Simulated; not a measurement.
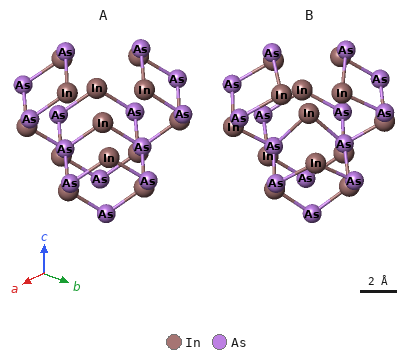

Two geometries of a defect cell of composition In32As30 (cell charge +1), drawn at one scale. One is the start of a relaxation, the other its converged end. The picture is a ball-and-stick view of the atoms within 5.8 Å of the atom that moves most (axes of the cell of the calculation (origin shifted)), seen from a free direction.

Computed with DFT, PBEsol, PAW, plane waves. Settings: plane-wave cutoff 420 eV; k-point mesh 1 × 1 × 1; mesh shifted by (0.25, 0.25, 0.25); collinear spin; atoms relaxed in a fixed cell; force threshold 0.03 eV/Å; at most 80 steps.

Question: Which one is relaxed?

Answer: Structure B is the relaxed one. The atoms of the start lie slightly off their symmetric places, so part of the fall in energy undoes that. An In atom moves most: 0.58 Å along +c. By element the largest moves are In 0.58 Å, As 0.28 Å. The cell stays as it was. Among the contacts that change: As–In 2.627 → 2.809 Å, As–In 2.605 → 2.736 Å, As–In 2.719 → 2.814 Å, As–In 2.580 → 2.656 Å. Bond angles that change, for instance: As–In–As 108.0° → 90.0°, In–As–In 108.1° → 118.8°, In–As–In 108.8° → 116.9°. The energy falls by 0.947 eV per cell of the calculation in 15 geometry steps. The largest force component goes from 0.83 to 0.012 eV/Å.

Limits of the set-up: the cell is charged, on a uniform background, and energies carry no finite-size correction.

Cost: the PBEsol relaxation behind this (62 atoms in its input) took 47 s of wall time on one NVIDIA GB300 GPU, with 8 threads of Arm Neoverse V2. The command was `dft run in.yaml --threads 8 --pin off --max-ram 118750MiB --runs-dir r --events-out ev --progress --plain --backend cuda --devices 0,`. The host was shared, and the program was a development build.
